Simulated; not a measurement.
# Distances in amorphous Al₂O₃

Amorphous Al₂O₃ at 3.05 g/cm³. 200 atoms were melted at 4500 K with the pair potential of Pedone and co-workers (2006) and cooled to 300 K at 20 K/ps. After that the atoms were relaxed with PBE in the fixed cell. g(r) compares the number of pairs at each distance with that of a uniform spread of atoms; distances are smeared by 0.05 Å.

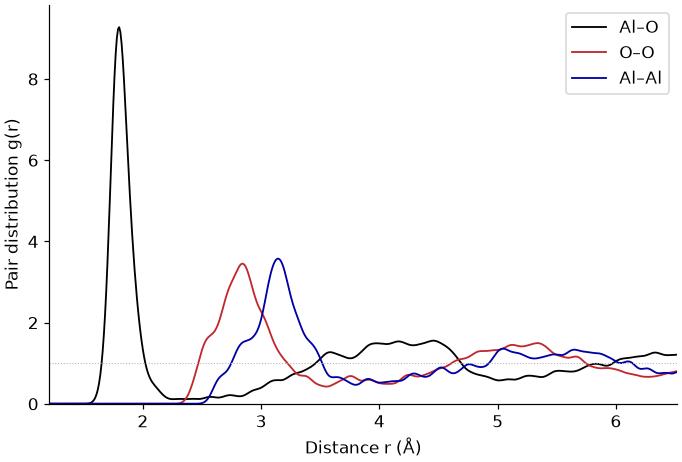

g(r) of Al–O peaks at 1.8 Å. Counted to 2.4 Å, an Al atom has 4.5 O neighbours on average, and 0.1 Å less makes that 4.4. The curves end at 6.5 Å, half the width of the periodic box.

Unless a measurement is named, the values are calculated.

Run time: 5.8 min on 4 threads of Arm Neoverse V2, shared host (relaxation of atoms, PBE, Al2O3, 200 atoms, k-mesh 1×1×1, cutoff 420 eV).
